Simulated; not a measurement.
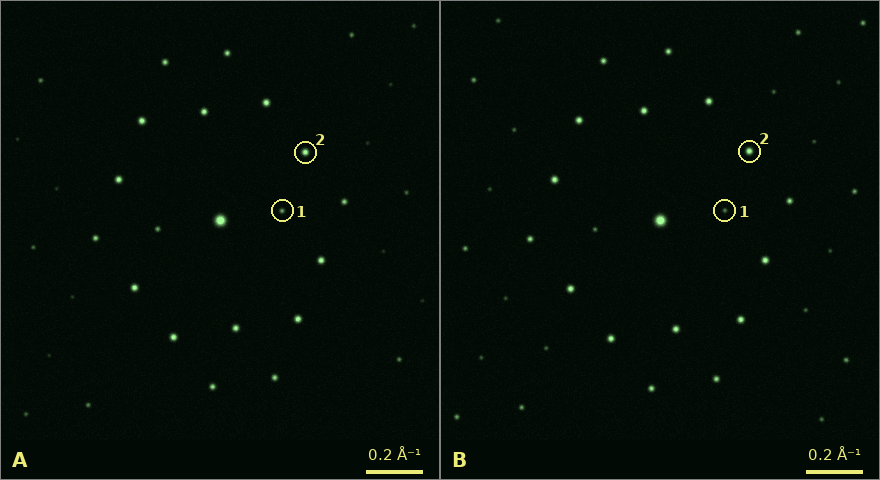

Kinematic electron diffraction patterns (120 kV, B = 0.5 Å², same scale) along [111] of the run's own cell, for the start and the end of one relaxation of ReSe4 with the program, DFT, PAW plane waves, r2scan. k mesh 4×4×4. The start is a generated model structure, and the relaxation ends in the nearest stationary point of its symmetry, not necessarily the ground state. Spot 1 is -1 1 0 and spot 2 is -2 1 1 in both.

Start structure:

```yaml
crystal:
  lattice:
    - [5.98108, 0.00000, 0.00000]
    - [0.00000, 5.98108, 0.00000]
    - [0.00000, 0.00000, 6.25194]
  atoms:
    - { symbol: Re, position: [0.00000, 0.00000, 0.22450] }
    - { symbol: Re, position: [0.00000, 0.00000, 0.72450] }
    - { symbol: Se, position: [0.14400, 0.32800, 0.00000] }
    - { symbol: Se, position: [0.67200, 0.14400, 0.00000] }
    - { symbol: Se, position: [0.85600, 0.67200, 0.00000] }
    - { symbol: Se, position: [0.32800, 0.85600, 0.00000] }
    - { symbol: Se, position: [0.85600, 0.32800, 0.50000] }
    - { symbol: Se, position: [0.32800, 0.14400, 0.50000] }
    - { symbol: Se, position: [0.14400, 0.67200, 0.50000] }
    - { symbol: Se, position: [0.67200, 0.85600, 0.50000] }
```

Q: Which pattern belongs to the start structure, and which to the relaxed one?

A: B is the start: its cell gives d(1) = 4.229 Å, d(2) = 2.459 Å and an angle of 29.3°. A is the relaxed structure, with d(1) = 4.412 Å (+4.3 %), d(2) = 2.545 Å (+3.5 %) and 30.1°.

Q: Name reflections whose intensity changes strongly on relaxation.

A: 3 -1 -2 fades out of sight; 1 -1 0 goes from 4.9 to 12 % of the strongest spot.

Q: What did the relaxation do to the structure and the energy?

A: The volume changed by +8.0 % to 24.14 Å³ an atom; with the mean shift removed, the atoms moved by up to 0.18 Å relative to the cell; the space group went from P4cc (No. 103) to P4/mcc (No. 124); the free energy fell by 66 meV an atom. Relaxed cell: a = 6.240 Å, b = 6.240 Å, c = 6.201 Å, α = 90.00°, β = 90.00°, γ = 90.00°.

Run time: the run behind this (10 atoms in its input) took 18 min of wall time on 2 threads of Arm Neoverse V2, with a peak memory of 1.5 GiB. The command was `dft run input.yaml --threads 2 --pin off --max-ram 4096MiB --backend cpu --events-out ev --progress --plain --runs-dir out`. The host was shared with other jobs. The program was a development build.
